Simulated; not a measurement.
**LiSi2: a trial structure relaxed**

Where does LiSi2 go from the start given, quartz type (P3_221, No. 154)?

Program: an electronic-structure code. Level of theory: DFT PBE, scalar-relativistic, plane waves, PAW. These are calculated values, not measurements.

### Step 1. The system as given

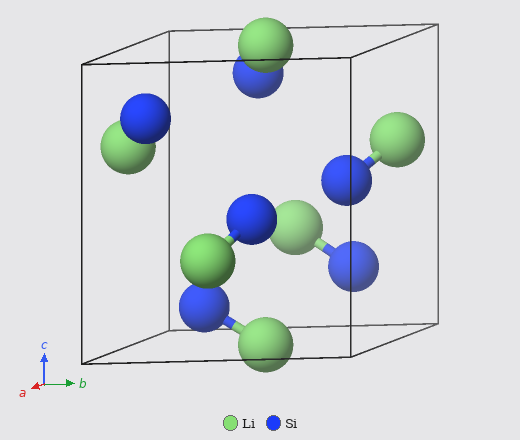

The starting structure, seen slightly off an axis (lithium green, silicon blue). Atoms on the faces are drawn again on the opposite ones.

Structure file:

```
Li Si
1.0
     5.49275    0.00000    0.00000
    -2.74638    4.75686    0.00000
     0.00000    0.00000    6.04235
Li Si
3 6
Direct
  0.46870 0.00000 0.66667
  0.00000 0.46870 0.33333
  0.53130 0.53130 0.00000
  0.41690 0.26590 0.11960
  0.73410 0.15100 0.78627
  0.84900 0.58310 0.45293
  0.26590 0.41690 0.88040
  0.15100 0.73410 0.21373
  0.58310 0.84900 0.54707
```

### Step 2. Probe: one point at the start

Input file input.yaml:

```yaml
crystal:
  lattice:
    - [5.4927535646, 0.0, 0.0]
    - [-2.7463767823, 4.7568641236, 0.0]
    - [0.0, 0.0, 6.0423473095]
  atoms:
    - { symbol: Li, position: [0.4687, 0.0, 0.6666666667] }
    - { symbol: Li, position: [0.0, 0.4687, 0.3333333333] }
    - { symbol: Li, position: [0.5313, 0.5313, 0.0] }
    - { symbol: Si, position: [0.4169, 0.2659, 0.1196] }
    - { symbol: Si, position: [0.7341, 0.151, 0.7862666667] }
    - { symbol: Si, position: [0.849, 0.5831, 0.4529333333] }
    - { symbol: Si, position: [0.2659, 0.4169, 0.8804] }
    - { symbol: Si, position: [0.151, 0.7341, 0.2137333333] }
    - { symbol: Si, position: [0.5831, 0.849, 0.5470666667] }
basis:
  ecutwfc: 420
kpoints:
  mp_grid: { grid: [6, 6, 4] }
hamiltonian:
  xc: pbe
scf:
  occupations: { method: gaussian, width: 0.1 }
  lower_state_search: "off"
output:
  forces: true
  stress: true
  eigenvalues: true
```

Run with:

```console
dft run input.yaml --threads 1 --pin off --max-ram 2560MiB --backend cpu --events-out ev --progress --plain --runs-dir out
```

The log of the run, cut to the lines that bear on the results:

```text
[...]
SCF converged after 8 iterations
Free energy (F): -4393.441916 eV
[...]
E sigma→0 (E₀):  -4393.430361 eV
Entropy (-TS):   -0.023110 eV (-2.568 meV/atom)
Fermi energy:    5.502363 eV
[...]
--- Forces (eV/Å), atoms counted from 1 ---
  atom   1  Li   -22.96355620     0.00000000     0.00000000
  atom   2  Li    11.48177810   -19.88702303    -0.00000000
  atom   3  Li    11.48177810    19.88702303     0.00000000
  atom   4  Si     3.96041193   -16.55661969    10.44548275
  atom   5  Si    12.35824728    11.70812719    10.44548275
  atom   6  Si   -16.31865922     4.84849250    10.44548275
  atom   7  Si   -16.31865922    -4.84849250   -10.44548275
  atom   8  Si     3.96041193    16.55661969   -10.44548275
[...]
--- Stress (GPa, compression-positive) ---
       53.193050       0.000000      -0.000000
        0.000000      53.193050       0.000000
       -0.000000       0.000000      37.016483
  P = ⅓ Tr σ = 47.8009 GPa (478.009 kbar)
--- Band table (eV; the first three rows and the last of 24) ---
  k-point 0: bands = ["-44.9660", "-44.9628", "-44.9628", "-5.5611", "-3.4148", "-3.4148", "-0.8572", "-0.3551", "-0.3551", "1.5837", "1.5837", "1.9834", "3.2410", "3.4483", "3.4483", "3.6637", "5.3801", "5.3801", "6.4989", "6.4989", "6.9453", "7.4720", "8.0304", "8.0304", "10.6111", "10.6111"]
[...]
```

Wall time 9.5 s (1 thread of Intel Xeon Platinum 8488C (Sapphire Rapids), shared host); peak memory 0.42 GiB.

The probe gives pressure 47.8 GPa, largest force 22.96 eV/Å, gap on this mesh none (metal). With stress or forces this large, a rough relaxation on a coarse mesh goes ahead of the careful one.

### Step 3. Coarse relaxation

input.yaml: that of step 2 with these lines changed.

```diff
@@ -28 +28,6 @@
   eigenvalues: true
+relax:
+  adjacent_minimum: "off"
+  f_tol: 0.04
+  max_steps: 70
+  cell: { stress_tol: 0.4 }
```

Run with:

```console
dft run input.yaml --threads 1 --pin off --max-ram 2560MiB --backend cpu --events-out ev --progress --plain --runs-dir out
```

The log of the run:

```text
Warning: RAYON_NUM_THREADS=1 ignored (pool sized by the plan → 1); use --threads N
Engine: dft, x86_64-unknown-linux-gnu
Pseudopotentials: kind: paw
Pseudopotential: Li, paw, valence charge 3, recommended cutoff 420 eV (normal), Li.paw
Pseudopotential: Si, paw, valence charge 4, recommended cutoff 420 eV (normal), Si.paw
Functional definition: PBE
  parameter kappa = 0.804
  parameter beta = 0.06672455060314922
  exchange = pbe_x(kappa = kappa, mu = beta*pi^2/3)
  correlation = pbe_c(beta = beta)
Crystal: 9 atoms, lattice volume = 157.876 Å³
Basis set: ecut = 420 eV, 3063 PW (Γ), exchange–correlation on 80×80×90 points (8 copies of the dense FFT grid, shifted against one another)
Bands: 26, of which v1, the nominal top of the filled ones, is band 17 counted from 1 (16 counted from 0)
Symmetry: 6 space group operations
Space group: P3221 (ITA 154), of the structure as read, at distance tolerance 5.4e-5 Å
k-points: 24 of 144 (time reversal used)
Non-local potential: Li, projectors of the file, l = 0: 3, l = 1: 2, l = 2: 1
Non-local potential: Si, projectors of the file, l = 0: 2, l = 1: 2, l = 2: 2
PAW form: soft (Blöchl's): semilocal exchange-correlation on the pseudo side does not see the compensation charge
PAW one-centre angular grid: Li, 110 points (default); XC on 64 Gauss nodes
PAW one-centre angular grid: Si, 110 points (default); XC on 64 Gauss nodes
Initial density: superposition of atomic densities (neutral atoms: chi_scale 0, normalization atom), corrected by the library's trained network
Initial wavefunctions: pseudopotential atomic-orbital guess
Functional: x = pbe(κ = 0.804, μ = 0.2195149727645171), c = pbe(β = 0.06672455060314922)
SCF iter   1: F=—  HF=-4393.508492 eV  |F-HF|=—  |Δ(HF+E_count)|=         —  Δρ=1.17e-2  dr2=2.21e-1  ethr=1.77e-3  ⟨swp⟩=8.4  Hψ=3996  notcnv=0  defer=1
preconditioner: auto → Kerker (q_TF=auto, 2.102 Å⁻¹)  [metal: Δε(μ)=0.040 eV  Ē_g=7.305 eV  σ=0.100 eV  W_gap=0.22  n_scr=22 (ndim 8)  ℏωp=15.4 eV  f_vac=0.000  D(μ)=4.86/eV (n_scr^D=28)]
SCF iter   2: F=—  HF=-4393.461967 eV  |F-HF|=—  |Δ(HF+E_count)|=   4.65e-2  Δρ=6.68e-3  dr2=8.15e-2  ethr=6.70e-4  ⟨swp⟩=1.8  Hψ=863  notcnv=0  defer=45
SCF iter   3: F=—  HF=-4393.441981 eV  |F-HF|=—  |Δ(HF+E_count)|=   2.00e-2  Δρ=9.62e-4  dr2=2.62e-3  ethr=2.47e-4  ⟨swp⟩=2.3  Hψ=1010  notcnv=0  defer=45
SCF iter   4: F=—  HF=-4393.441857 eV  |F-HF|=—  |Δ(HF+E_count)|=   1.24e-4  Δρ=3.28e-4  dr2=4.04e-4  ethr=7.93e-6  ⟨swp⟩=2.8  Hψ=897  notcnv=0  defer=45
SCF iter   5: F=—  HF=-4393.441841 eV  |F-HF|=—  |Δ(HF+E_count)|=   1.60e-5  Δρ=1.45e-4  dr2=5.45e-5  ethr=1.23e-6  ⟨swp⟩=2.3  Hψ=871  notcnv=0  defer=45
SCF iter   6: F=—  HF=-4393.441914 eV  |F-HF|=—  |Δ(HF+E_count)|=   7.32e-5  Δρ=3.86e-5  dr2=3.79e-6  ethr=1.65e-7  ⟨swp⟩=2.0  Hψ=857  notcnv=0  defer=49
SCF iter   7: F=—  HF=-4393.441916 eV  |F-HF|=—  |Δ(HF+E_count)|=   1.36e-6  Δρ=1.07e-5  dr2=3.11e-7  ethr=1.15e-8  ⟨swp⟩=2.2  Hψ=798  notcnv=0  defer=49
SCF iter   8: F=-4393.441916 eV  HF=-4393.441916 eV  |F-HF|=8.19e-9  |Δ(HF+E_count)|=   1.59e-7  Δρ=3.20e-6  dr2=2.16e-8  ethr=3.03e-10  ⟨swp⟩=11.0  Hψ=3116  notcnv=0
SCF 1 converged in 8 iterations: F = -4393.441916 eV  dr2 = 2.16e-8
relax step   1: F+E_penalty+E_count = -4393.44191581 eV  Δ(F+E_penalty+E_count) = +0.000e0 eV  max|allowed force component| = 2.296e1 eV/Å  Δτ_max = 0.0000 Å  P = +47.801 GPa  Ω = 157.876 Å³  (8 SCF iters, dr2 threshold 1.00e-7 eV, accepted)
Crystal: 9 atoms, lattice volume = 146.700 Å³
Basis set: ecut = 420 eV, 2869 PW (Γ), exchange–correlation on 80×80×90 points (8 copies of the dense FFT grid, shifted against one another)
Initial density: handed on by an earlier stage of this run
Initial wavefunctions: those handed on with the density
iter 1 solved again at ethr=1.26e-3 eV; its pass at ethr=3.10e-3 eV (dr2=4.17e-1 eV) is discarded
SCF iter   1: F=—  HF=-4406.536014 eV  |F-HF|=—  |Δ(HF+E_count)|=         —  Δρ=1.62e-2  dr2=4.21e-1  ethr=1.26e-3  ⟨swp⟩=1.0  Hψ=4191  notcnv=0
preconditioner: auto → Kerker (q_TF=auto, 2.128 Å⁻¹)  [metal: Δε(μ)=0.013 eV  Ē_g=7.671 eV  σ=0.100 eV  W_gap=0.07  n_scr=20 (ndim 8)  ℏωp=15.9 eV  f_vac=0.000  D(μ)=6.19/eV (n_scr^D=58)]
SCF iter   2: F=—  HF=-4406.445330 eV  |F-HF|=—  |Δ(HF+E_count)|=   9.07e-2  Δρ=8.90e-3  dr2=1.23e-1  ethr=1.26e-3  ⟨swp⟩=1.1  Hψ=627  notcnv=0
SCF iter   3: F=—  HF=-4406.417207 eV  |F-HF|=—  |Δ(HF+E_count)|=   2.81e-2  Δρ=9.55e-4  dr2=1.22e-3  ethr=3.73e-4  ⟨swp⟩=2.5  Hψ=1138  notcnv=0  defer=2
SCF iter   4: F=—  HF=-4406.417164 eV  |F-HF|=—  |Δ(HF+E_count)|=   4.32e-5  Δρ=2.76e-4  dr2=1.28e-4  ethr=3.71e-6  ⟨swp⟩=2.0  Hψ=1070  notcnv=0  defer=2
SCF iter   5: F=—  HF=-4406.417213 eV  |F-HF|=—  |Δ(HF+E_count)|=   4.85e-5  Δρ=6.63e-5  dr2=1.01e-5  ethr=3.89e-7  ⟨swp⟩=2.1  Hψ=1010  notcnv=0  defer=2
SCF iter   6: F=-4406.417217 eV  HF=-4406.417217 eV  |F-HF|=4.69e-8  |Δ(HF+E_count)|=   3.87e-6  Δρ=1.57e-5  dr2=6.56e-7  ethr=2.73e-9  ⟨swp⟩=8.5  Hψ=3355  notcnv=0
SCF 2 converged in 6 iterations: F = -4406.417217 eV  dr2 = 6.56e-7
relax step   2: F+E_penalty+E_count = -4406.41721658 eV  Δ(F+E_penalty+E_count) = -1.298e1 eV  max|allowed force component| = 1.674e1 eV/Å  Δτ_max = 0.1643 Å  P = +37.512 GPa  Ω = 146.700 Å³  energy of the carried Pulay correction = +1.269e-3 eV  (6 SCF iters, dr2 threshold 9.00e-7 eV, accepted)
Crystal: 9 atoms, lattice volume = 143.954 Å³
Basis set: ecut = 420 eV, 2761 PW (Γ), exchange–correlation on 80×80×90 points (8 copies of the dense FFT grid, shifted against one another)
iter 1 solved again at ethr=2.51e-3 eV; its pass at ethr=3.10e-3 eV (dr2=8.27e-1 eV) is discarded
SCF iter   1: F=—  HF=-4416.627732 eV  |F-HF|=—  |Δ(HF+E_count)|=         —  Δρ=1.96e-2  dr2=8.35e-1  ethr=2.51e-3  ⟨swp⟩=1.0  Hψ=4307  notcnv=0
preconditioner: auto → Kerker (q_TF=auto, 2.134 Å⁻¹)  [metal: Δε(μ)=0.038 eV  Ē_g=7.939 eV  σ=0.100 eV  W_gap=0.21  n_scr=20 (ndim 8)  ℏωp=16.1 eV  f_vac=0.000  D(μ)=4.05/eV (n_scr^D=20)]
SCF iter   2: F=—  HF=-4416.423533 eV  |F-HF|=—  |Δ(HF+E_count)|=   2.04e-1  Δρ=1.07e-2  dr2=2.47e-1  ethr=2.51e-3  ⟨swp⟩=1.1  Hψ=627  notcnv=0
SCF iter   3: F=—  HF=-4416.351627 eV  |F-HF|=—  |Δ(HF+E_count)|=   7.19e-2  Δρ=1.29e-3  dr2=2.45e-3  ethr=7.49e-4  ⟨swp⟩=2.6  Hψ=1186  notcnv=0  defer=5
SCF iter   4: F=—  HF=-4416.351340 eV  |F-HF|=—  |Δ(HF+E_count)|=   2.87e-4  Δρ=3.68e-4  dr2=3.23e-4  ethr=7.41e-6  ⟨swp⟩=2.4  Hψ=1095  notcnv=0  defer=6
SCF iter   5: F=—  HF=-4416.351310 eV  |F-HF|=—  |Δ(HF+E_count)|=   3.02e-5  Δρ=1.03e-4  dr2=3.13e-5  ethr=9.79e-7  ⟨swp⟩=2.0  Hψ=994  notcnv=0  defer=6
SCF iter   6: F=—  HF=-4416.351312 eV  |F-HF|=—  |Δ(HF+E_count)|=   2.02e-6  Δρ=2.60e-5  dr2=1.92e-6  ethr=9.49e-8  ⟨swp⟩=2.6  Hψ=888  notcnv=0  defer=6
SCF iter   7: F=-4416.351313 eV  HF=-4416.351313 eV  |F-HF|=2.74e-8  |Δ(HF+E_count)|=   7.06e-7  Δρ=6.35e-6  dr2=1.22e-7  ethr=2.73e-9  ⟨swp⟩=7.4  Hψ=2994  notcnv=0
SCF 3 converged in 7 iterations: F = -4416.351313 eV  dr2 = 1.22e-7
relax step   3: F+E_penalty+E_count = -4416.35131255 eV  Δ(F+E_penalty+E_count) = -9.934e0 eV  max|allowed force component| = 9.707e0 eV/Å  Δτ_max = 0.1988 Å  P = +27.891 GPa  Ω = 143.954 Å³  energy of the carried Pulay correction = +1.596e-3 eV  (7 SCF iters, dr2 threshold 9.00e-7 eV, accepted)
[... from here on, the SCF cycles and remarks between the steps are left out ...]
relax step   4: F+E_penalty+E_count = -4421.78516888 eV  Δ(F+E_penalty+E_count) = -5.434e0 eV  max|allowed force component| = 4.939e0 eV/Å  Δτ_max = 0.1695 Å  P = +19.264 GPa  Ω = 145.601 Å³  energy of the carried Pulay correction = +1.399e-3 eV  (7 SCF iters, dr2 threshold 9.00e-7 eV, accepted)
relax step   5: F+E_penalty+E_count = -4425.08073286 eV  Δ(F+E_penalty+E_count) = -3.296e0 eV  max|allowed force component| = 2.927e0 eV/Å  Δτ_max = 0.1948 Å  P = +8.283 GPa  Ω = 153.091 Å³  energy of the carried Pulay correction = +5.324e-4 eV  (7 SCF iters, dr2 threshold 9.00e-7 eV, accepted)
relax step   6: F+E_penalty+E_count = -4426.66885567 eV  Δ(F+E_penalty+E_count) = -1.588e0 eV  max|allowed force component| = 1.662e0 eV/Å  Δτ_max = 0.1949 Å  P = +3.560 GPa  Ω = 155.248 Å³  energy of the carried Pulay correction = +2.904e-4 eV  (7 SCF iters, dr2 threshold 9.00e-7 eV, accepted)
relax step   7: F+E_penalty+E_count = -4427.47511122 eV  Δ(F+E_penalty+E_count) = -8.063e-1 eV  max|allowed force component| = 1.043e0 eV/Å  Δτ_max = 0.1949 Å  P = +1.121 GPa  Ω = 154.241 Å³  energy of the carried Pulay correction = +4.030e-4 eV  (7 SCF iters, dr2 threshold 9.00e-7 eV, accepted)
relax step   8: F+E_penalty+E_count = -4428.04565977 eV  Δ(F+E_penalty+E_count) = -5.705e-1 eV  max|allowed force component| = 6.417e-1 eV/Å  Δτ_max = 0.1989 Å  P = -0.273 GPa  Ω = 150.158 Å³  energy of the carried Pulay correction = +8.668e-4 eV  (6 SCF iters, dr2 threshold 9.00e-7 eV, accepted)
relax step   9: F+E_penalty+E_count = -4428.42116074 eV  Δ(F+E_penalty+E_count) = -3.755e-1 eV  max|allowed force component| = 2.378e-1 eV/Å  Δτ_max = 0.1939 Å  P = -0.317 GPa  Ω = 144.145 Å³  energy of the carried Pulay correction = +1.573e-3 eV  (6 SCF iters, dr2 threshold 9.00e-7 eV, accepted)
relax step  10: F+E_penalty+E_count = -4428.44678168 eV  Δ(F+E_penalty+E_count) = -2.562e-2 eV  max|allowed force component| = 9.804e-2 eV/Å  Δτ_max = 0.0432 Å  P = -0.305 GPa  Ω = 143.543 Å³  energy of the carried Pulay correction = +1.645e-3 eV  (6 SCF iters, dr2 threshold 9.00e-7 eV, accepted)
relax step  11: F+E_penalty+E_count = -4428.45449289 eV  Δ(F+E_penalty+E_count) = -7.711e-3 eV  max|allowed force component| = 1.464e-2 eV/Å  Δτ_max = 0.0393 Å  P = +0.089 GPa  Ω = 142.148 Å³  energy of the carried Pulay correction = +1.814e-3 eV  (5 SCF iters, dr2 threshold 6.01e-7 eV, accepted)
Basis set: ecut = 420 eV, 2825 PW (Γ), exchange–correlation on 80×80×72 points (8 copies of the dense FFT grid, shifted against one another)
Initial wavefunctions: pseudopotential atomic-orbital guess (no wavefunctions were taken with the density)
iter 1 solved again at ethr=2.98e-8 eV; its pass at ethr=3.10e-3 eV (dr2=9.83e-6 eV) is discarded
SCF iter   1: F=—  HF=-4428.454444 eV  |F-HF|=—  |Δ(HF+E_count)|=         —  Δρ=6.44e-5  dr2=4.39e-7  ethr=2.98e-8  ⟨swp⟩=3.2  Hψ=5174  notcnv=0
preconditioner: auto → Kerker (q_TF=auto, 2.139 Å⁻¹)  [metal: Δε(μ)=0.024 eV  Ē_g=7.759 eV  σ=0.100 eV  W_gap=0.13  n_scr=20 (ndim 8)  ℏωp=16.2 eV  f_vac=0.000  D(μ)=5.74/eV (n_scr^D=46)]
SCF iter   2: F=—  HF=-4428.454464 eV  |F-HF|=—  |Δ(HF+E_count)|=   2.02e-5  Δρ=3.34e-5  dr2=1.62e-7  ethr=1.33e-9  ⟨swp⟩=2.0  Hψ=1030  notcnv=0
SCF iter   3: F=—  HF=-4428.454472 eV  |F-HF|=—  |Δ(HF+E_count)|=   7.78e-6  Δρ=2.15e-6  dr2=8.59e-9  ethr=4.90e-10  ⟨swp⟩=2.0  Hψ=1027  notcnv=0
SCF iter   4: F=-4428.454472 eV  HF=-4428.454472 eV  |F-HF|=6.40e-10  |Δ(HF+E_count)|=   6.72e-9  Δρ=6.89e-7  dr2=1.13e-9  ethr=1.75e-11  ⟨swp⟩=5.5  Hψ=2330  notcnv=0
SCF 12 converged in 4 iterations: F = -4428.454472 eV  dr2 = 1.13e-9
relax step  12: F+E_penalty+E_count = -4428.45447225 eV  Δ(F+E_penalty+E_count) = +2.064e-5 eV  max|allowed force component| = 1.464e-2 eV/Å  Δτ_max = 0.0000 Å  P = +0.087 GPa  Ω = 142.148 Å³  stress off target by 2.20e-1 GPa  SCF on the basis re-selected at this cell (its energy is not comparable with the rows above)  (4 SCF iters)
basis re-selected at this cell: Δ(F+E_penalty+E_count) = +2.064e-5 eV, ΔP = -0.002 GPa vs the last step (what re-selecting the basis moved, of the pressure what is left beyond the Pulay correction that the steps carried, after the strain that the cell walked since its last selection, with what the two solves' SCF thresholds leave and, on support functions, any second-order correction that the steps lacked; it is no measure of the basis error at this ecutwfc). The dense FFT grid was sized anew with the basis: this SCF ran on 40×40×36 points, the steps before it on 40×40×45, so part of this shift can come from that change (see relax.cell in the input reference). This SCF's stress stands 2.20e-1 GPa from its target on what of the cell is left free (relax.cell.stress_tol is 4.00e-1 GPa) and its largest allowed force component is 1.46e-2 eV/Å (relax.f_tol is 4.00e-2 eV/Å): within both
SCF converged after 4 iterations
Free energy (F): -4428.454472 eV
Harris-Foulkes:  -4428.454472 eV  (|F-HF|=6.40e-10)
Internal energy: -4428.425794 eV  (E = F + TS)
E sigma→0 (E₀):  -4428.440133 eV
Entropy (-TS):   -0.028678 eV (-3.186 meV/atom)
Fermi energy:    7.285706 eV
--- Per-component energies (eV) ---
  E_band       = -189.639202
  E_kinetic    = 309.436558
  E_local      = -422.937887  (includes V_loc(G=0)·N_el)
  E_nonlocal   = 53.711650
  E_hartree    = 122.941244
  E_xc         = -364.562351
  E_vxc        = -323.826798  (∫ρ·V_xc dr)
  E_paw        = -3138.628279  (= ΣΔE_a)
  E_vpaw       = -51.905245  (= ΣTr[D̂ρ^β])
  E_aug_tail   = 0.000076  (compensation charges beyond the density's cutoff)
  E_ewald      = -988.386806
  E_smearing   = -0.028678  (= −TS)
  E_closure    = -0.000000  (closes the sum)
  Σ components = -4428.454472   (vs F -4428.454472, Δ=0.00e0)
--- Forces (eV/Å), atoms counted from 1 ---
  atom   1  Li     0.01133427    -0.00000000     0.00000000
  atom   2  Li    -0.00566713     0.00981576     0.00000000
  atom   3  Li    -0.00566713    -0.00981576     0.00000000
  atom   4  Si    -0.00699270    -0.01286560    -0.01248293
  atom   5  Si     0.01463829     0.00037695    -0.01248293
  atom   6  Si    -0.00764559     0.01248866    -0.01248293
  atom   7  Si    -0.00764559    -0.01248866     0.01248293
  atom   8  Si    -0.00699270     0.01286560     0.01248293
  atom   9  Si     0.01463829    -0.00037695     0.01248293
  max |Σ_I F_I| component: 9.54e-17 eV/Å
--- Stress (GPa, compression-positive) ---
        0.219691      -0.000000       0.000000
       -0.000000       0.219691      -0.000000
        0.000000      -0.000000      -0.179763
  P = ⅓ Tr σ = 0.0865 GPa (0.865 kbar)
--- Band table (eV; the first three rows and the last of 24) ---
  k-point 0: bands = ["-39.5822", "-39.5677", "-39.5677", "-5.2715", "-1.2521", "-1.2521", "-0.9333", "0.1062", "0.1062", "2.7103", "3.0488", "3.0488", "4.4374", "4.5427", "4.5427", "6.6993", "6.6993", "6.7756", "7.6456", "7.6456", "7.8004", "8.9182", "8.9182", "9.8048", "13.0328", "13.0330"]
  k-point 1: bands = ["-39.5809", "-39.5724", "-39.5643", "-4.9868", "-2.8368", "-0.6844", "0.1027", "0.1513", "0.2942", "2.7475", "2.8104", "2.9804", "3.4056", "3.5536", "4.5584", "6.3909", "6.4287", "6.8764", "8.1645", "9.1675", "9.1963", "9.8445", "10.6899", "10.7216", "11.5667", "13.1741"]
  k-point 2: bands = ["-39.5772", "-39.5772", "-39.5631", "-4.1510", "-4.1510", "-0.1015", "-0.1015", "0.5341", "0.5831", "2.5692", "2.5692", "2.8162", "2.8162", "3.4510", "3.8712", "6.2294", "6.2294", "8.0459", "8.2413", "10.7846", "11.3777", "11.3777", "11.6691", "11.6691", "12.3378", "12.3426"]
  k-point 23: bands = ["-39.5772", "-39.5772", "-39.5632", "-3.1607", "-3.1607", "-2.7201", "-2.5801", "0.3990", "0.3990", "3.7508", "3.7508", "3.9839", "4.3372", "4.7192", "4.7192", "7.8236", "7.8236", "8.8847", "8.9600", "8.9600", "9.0056", "9.5345", "9.5345", "9.9658", "10.1945", "11.4889"]
--- Relaxed structure (11 steps of the walk, 11 accepted, 1 SCFs on fresh bases) ---
  F+E_penalty+E_count = -4428.45447225 eV   max|allowed force component| = 1.464e-2 eV/Å   (the final SCF, on the basis selected at the relaxed cell)
  cell:  # Å, volume = 142.1485 Å³
    - [5.639208391376188, 1.68328196236128e-32, -2.6097394765291167e-34]
    - [-2.819604195688094, 4.883697724166159, -2.0969298218925004e-17]
    - [-2.239274464609801e-32, -2.663598946324075e-17, 5.1614915173918865]
  atoms:
    - { symbol: Li, position: [0.22072560418346227, -8.103954532928861e-20, 0.6666666666666667] }
    - { symbol: Li, position: [4.254237373242288e-17, 0.22072560418346235, 0.33333333333333337] }
    - { symbol: Li, position: [0.7792743958165378, 0.7792743958165377, 7.104928647183676e-18] }
    - { symbol: Si, position: [0.46166362211843526, 0.24086694112407311, 0.11383495348361893] }
    - { symbol: Si, position: [0.7591330588759267, 0.22079668099436214, 0.7805016201502858] }
    - { symbol: Si, position: [0.7792033190056378, 0.5383363778815645, 0.44716828681695225] }
    - { symbol: Si, position: [0.2408669411240732, 0.46166362211843537, 0.8861650465163811] }
    - { symbol: Si, position: [0.22079668099436214, 0.7591330588759269, 0.2194983798497145] }
    - { symbol: Si, position: [0.5383363778815646, 0.7792033190056378, 0.5528317131830478] }
```

It took 1.7 min on 1 thread of Intel Xeon Platinum 8488C (Sapphire Rapids), shared host; peak memory 0.44 GiB.

Relaxation path:

| step | E - E(step 1) (eV/cell) | largest force component (eV/Å) | pressure (GPa) | volume (Å³) |
| --- | --- | --- | --- | --- |
| 1 | 0.0000 | 22.9636 | 47.80 | 157.88 |
| 2 | -12.9753 | 16.7436 | 37.51 | 146.70 |
| 3 | -22.9094 | 9.7073 | 27.89 | 143.95 |
| 4 | -28.3433 | 4.9390 | 19.26 | 145.60 |
| 5 | -31.6388 | 2.9272 | 8.28 | 153.09 |
| 6 | -33.2269 | 1.6622 | 3.56 | 155.25 |
| 7 | -34.0332 | 1.0429 | 1.12 | 154.24 |
| 8 | -34.6037 | 0.6417 | -0.27 | 150.16 |
| 9 | -34.9792 | 0.2378 | -0.32 | 144.14 |
| 10 | -35.0049 | 0.0980 | -0.30 | 143.54 |
| 11 | -35.0126 | 0.0146 | 0.09 | 142.15 |
| 12 | -35.0126 | 0.0146 | 0.09 | 142.15 |

Step 1 is the start. Step 12 repeats the geometry before it on a plane-wave basis chosen anew for that cell, so its energy need not be comparable with the rows above.

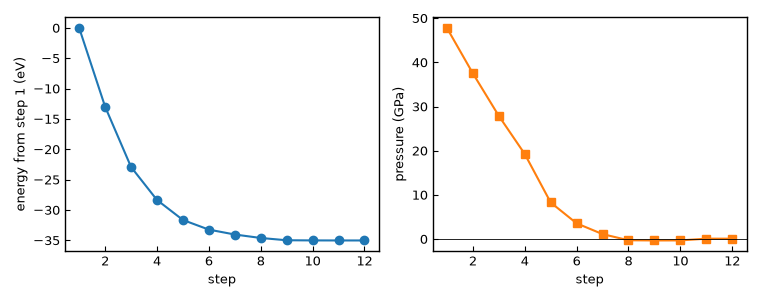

Energy and pressure along the relaxation.

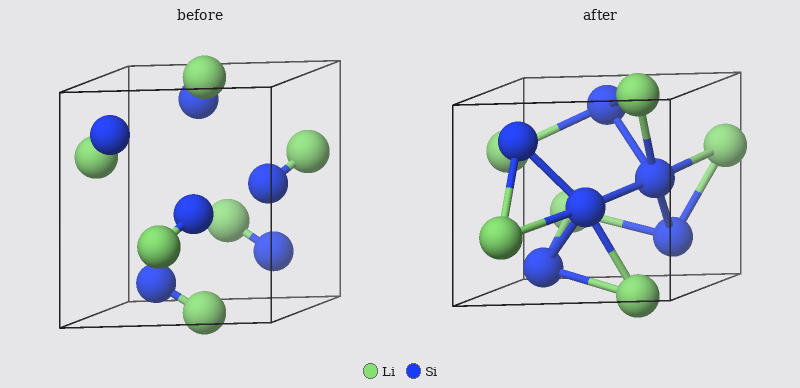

Before and after, at one scale.

|  | before | after | change |
| --- | --- | --- | --- |
| a (Å) | 5.493 | 5.639 | +2.7 % |
| b (Å) | 5.493 | 5.639 | +2.7 % |
| c (Å) | 6.042 | 5.161 | -14.6 % |
| volume (Å³/atom) | 17.54 | 15.79 | -10.0 % |
| shortest distance (Å) | 1.458 | 2.415 | +65.6 % |
| space group (0.01 Å) | P3_221 | P3_221 | same |

The run keeps the 6 symmetry operations of the start, so it could not have lowered the symmetry.

(Part 1 of 2 ends here.)
